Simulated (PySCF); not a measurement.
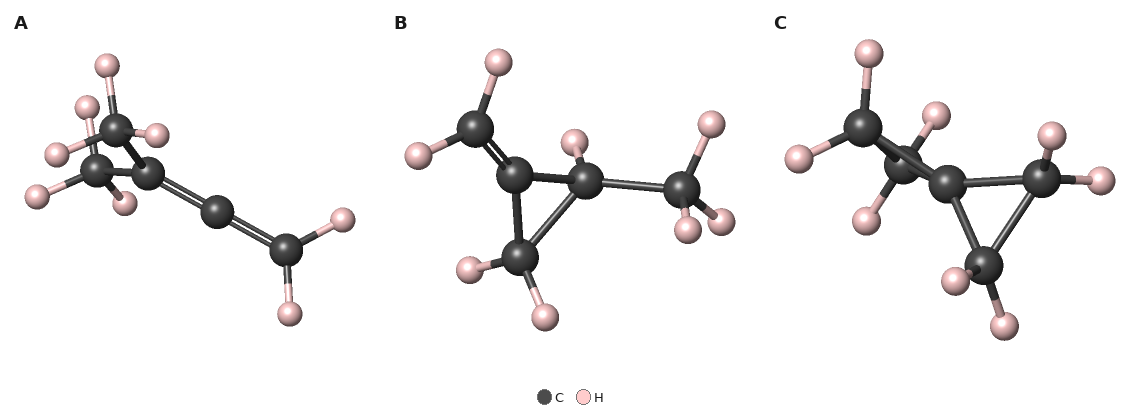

Figure drawn from computed geometries.

```xyz
13
charge 0, multiplicity 1
C     2.3405    0.4311    0.4129
C     1.0723    0.1974    0.1890
C    -0.2011   -0.0369   -0.0358
C    -1.0642    0.9416   -0.7855
C    -0.8672   -1.2974    0.4447
H     2.6746    0.9560    1.3152
H     3.1146    0.1109   -0.2939
H    -0.5005    1.8309   -1.0960
H    -1.9123    1.2671   -0.1595
H    -1.4931    0.4686   -1.6852
H    -1.7061   -1.0575    1.1196
H    -0.1673   -1.9524    0.9798
H    -1.2902   -1.8589   -0.4054
```

**Which panel shows the molecule in this file?**

A. The file holds C5H8, `C=C=C(C)C`.

Timing: 3 timed runs behind this (inputs of 13 atoms) took 15 to 26 s of wall time each, on one thread of Arm Neoverse V1 or Arm Neoverse V2. The hosts were shared with other jobs.
